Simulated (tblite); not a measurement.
**C2H7OSSi− (SMILES COCS[SiH2-]): IPEA1-xTB**

What is the vertical ionisation energy of C2H7OSSi− at IPEA1-xTB? 

The calculation is run with tblite 0.8.0.

13 further runs of the same task are left out: 6 that didn't finish, 7 set aside as unsound or not needed.

### Step 1. Starting point

The species is C2H7OSSi− (12 atoms), meant as a singlet with charge -1. As SMILES, `COCS[SiH2-]`. The coordinates come from a GFN2-xTB relaxation. This is one conformer, not always the lowest.

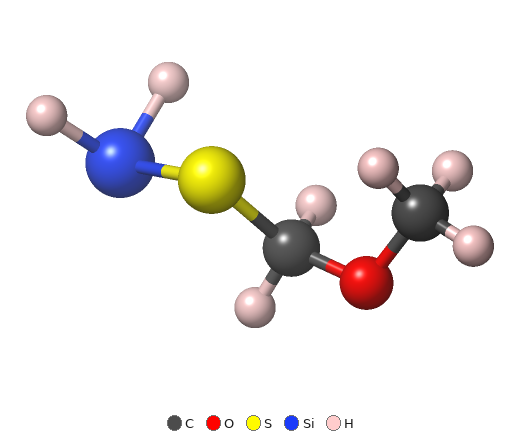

The structure, seen from a chosen angle (carbon dark grey, oxygen red, sulfur yellow, silicon blue, hydrogen pink).

### Step 2. Energy and forces at IPEA1-xTB

calc.py

```python
import json
import numpy as np
from ase import Atoms
from tblite.ase import TBLite
from ase.units import Debye

atoms = Atoms(
    symbols=["C", "O", "C", "S", "Si", "H", "H", "H", "H", "H", "H", "H"],
    positions=[
        [-1.496490, 0.912170, 1.194960],
        [-0.331680, 1.507560, 0.693960],
        [0.349090, 0.669880, -0.206620],
        [0.898830, -0.902710, 0.471280],
        [1.883130, -1.449750, -1.459290],
        [-2.229770, 0.744110, 0.391530],
        [-1.264940, -0.050880, 1.663130],
        [-1.913360, 1.595880, 1.935010],
        [-0.294620, 0.451760, -1.076770],
        [1.223720, 1.230780, -0.549810],
        [2.498380, -2.686000, -0.942560],
        [0.677700, -2.022810, -2.114820],
    ],
)
start = atoms.get_positions()

atoms.calc = TBLite(method="IPEA1-xTB", charge=-1, accuracy=0.1, spin_polarization=1.0)
print(f"Potential energy: {atoms.get_potential_energy():.6f} eV")
print(f"Dipole: {np.linalg.norm(atoms.get_dipole_moment()) / Debye:.4f} D")
for a, q in zip(atoms, atoms.get_charges()):
    print(f"{a.symbol}{a.index + 1} {q:+.4f}")
print("Forces (eV/angstrom):")
for a, F in zip(atoms, atoms.get_forces()):
    print(f"{a.symbol:<2} {F[0]:11.6f} {F[1]:11.6f} {F[2]:11.6f}")
json.dump(dict(energy=atoms.get_potential_energy(), forces=atoms.get_forces().tolist(), dipole=atoms.get_dipole_moment().tolist(), charges=atoms.get_charges().tolist(),
               symbols=atoms.get_chemical_symbols(), start=start.tolist(), final=atoms.positions.tolist()), open("results.json", "w"))
```

Command:

```
$ python calc.py
```

What it wrote:

```text
------------------------------------------------------------
  cycle        total energy    energy error   density error
------------------------------------------------------------
      1     -19.18117429629  -1.9351467E+01   2.7784371E-01
      2     -19.29594746281  -1.1477317E-01   2.0800852E-01
      3     -19.35229487267  -5.6347410E-02   1.1171204E-01
      4     -19.40334653599  -5.1051663E-02   2.1742994E-02
      5     -19.40595469406  -2.6081581E-03   1.0987108E-02
      6     -19.40611095210  -1.5625804E-04   4.0609296E-03
      7     -19.40616518440  -5.4232297E-05   2.2678631E-03
      8     -19.40618667193  -2.1487528E-05   9.6426114E-04
      9     -19.40619167000  -4.9980729E-06   2.8515383E-04
     10     -19.40619204274  -3.7273675E-07   1.0042979E-04
     11     -19.40619212732  -8.4583490E-08   1.9210470E-05
     12     -19.40619212807  -7.4684436E-10   4.4629907E-06
     13     -19.40619212816  -9.4882324E-11   1.6406028E-07
------------------------------------------------------------

 total:                                   0.041 sec
Potential energy: -528.069385 eV
Dipole: 11.4824 D
C1 +0.0326
O2 -0.2685
C3 +0.0831
S4 -0.2180
Si5 -0.6218
H6 +0.0261
H7 +0.0310
H8 +0.0236
H9 +0.0291
H10 +0.0255
H11 -0.0680
H12 -0.0746
Forces (eV/angstrom):
C    -0.140450    0.113890    0.004148
O     0.751216   -0.925528   -0.168835
C    -0.631560    1.688488   -0.722132
S     0.851695   -0.733695   -0.866104
Si   -1.054477   -1.169735    1.122400
H    -0.016534   -0.029121    0.141503
H    -0.209930    0.037447    0.084588
H    -0.089675   -0.104546   -0.002448
H     0.151718    0.024400    0.255676
H    -0.157913   -0.054841    0.093462
H    -0.632843    0.877413   -0.478435
H     1.178753    0.275827    0.536177
```

It took 0.53 s on 1 thread of Intel Xeon at 2.50GHz (Skylake/Cascade Lake), shared host.

### Step 3. Doublet neutral C2H7OSSi at the same level

run.py

```python
import json
import numpy as np
from ase import Atoms
from ase.units import Bohr
from tblite.ase import TBLite
from ase.units import Debye

mol = Atoms(["C", "O", "C", "S", "Si", "H", "H", "H", "H", "H", "H", "H"], positions=Bohr * np.array([
    [-2.827956, 1.723751, 2.258147],
    [-0.626784, 2.848876, 1.311394],
    [0.659684, 1.265890, -0.390455],
    [1.698543, -1.705875, 0.890590],
    [3.558600, -2.739630, -2.757658],
    [-4.213655, 1.406164, 0.739884],
    [-2.390390, -0.096149, 3.142860],
    [-3.615726, 3.015776, 3.656639],
    [-0.556751, 0.853703, -2.034800],
    [2.312496, 2.325837, -1.038990],
    [4.721254, -5.075804, -1.781180],
    [1.280667, -3.822557, -3.996431],
]))
start = mol.get_positions()

mol.calc = TBLite(
    method="IPEA1-xTB",
    multiplicity=2,
    accuracy=0.1,
    spin_polarization=1.0,
    verbosity=0,
)
print(f"Energy: {mol.get_potential_energy():.6f} eV")
print(f"Dipole: {np.linalg.norm(mol.get_dipole_moment()) / Debye:.4f} D")
for a, q in zip(mol, mol.get_charges()):
    print(f"{a.symbol}{a.index + 1} {q:+.4f}")
print("Forces (eV/angstrom):")
for a, F in zip(mol, mol.get_forces()):
    print(f"{a.symbol:<2} {F[0]:11.6f} {F[1]:11.6f} {F[2]:11.6f}")
json.dump(dict(energy=mol.get_potential_energy(), forces=mol.get_forces().tolist(), dipole=mol.get_dipole_moment().tolist(), charges=mol.get_charges().tolist(),
               symbols=mol.get_chemical_symbols(), start=start.tolist(), final=mol.positions.tolist()), open("results.json", "w"))
```

Command:

```
$ python run.py
```

What it wrote:

```text
Energy: -520.481544 eV
Dipole: 3.0016 D
C1 +0.0306
O2 -0.2526
C3 +0.0815
S4 -0.1723
Si5 +0.1884
H6 +0.0392
H7 +0.0405
H8 +0.0473
H9 +0.0482
H10 +0.0499
H11 -0.0505
H12 -0.0503
Forces (eV/angstrom):
C    -0.328439    0.043513    0.045310
O     1.017649   -1.165183   -0.393341
C    -0.949218    2.237135   -0.715870
S     1.395438   -0.797460   -1.303281
Si   -1.908508   -1.627250    2.338469
H     0.016657   -0.021445    0.142800
H    -0.178570    0.042187    0.083224
H    -0.038454   -0.091561   -0.015368
H     0.152282   -0.005511    0.238653
H    -0.187770   -0.066013    0.133805
H     0.003696    0.804608   -0.533214
H     1.005236    0.646981   -0.021187
```

It took 0.54 s on 1 thread of Intel Xeon at 2.50GHz (Skylake/Cascade Lake), shared host.

### Step 4. Results

At IPEA1-xTB:

| quantity | value |
| --- | --- |
| singlet C2H7OSSi−: total energy | -19.40619 Eh |
| singlet C2H7OSSi−: largest force on an atom | 1.942 eV/Å |
| doublet neutral C2H7OSSi: total energy | -19.12734 Eh |
| doublet neutral C2H7OSSi: dipole moment | 3.00 D |
| doublet neutral C2H7OSSi: largest force on an atom | 3.429 eV/Å |
| vertical detachment energy (to the doublet neutral) | 7.588 eV |

In words: Removing an electron at fixed nuclei costs 7.59 eV (175 kcal/mol). The largest force (singlet C2H7OSSi−) is 1.94 eV/Å: the shape isn't a stationary point for this species at this level. xTB total energies overstate such differences by several eV unless an empirical shift is taken off; none is applied here. Mulliken charges (doublet neutral C2H7OSSi) run from -0.25 on O2 to +0.19 on Si5.
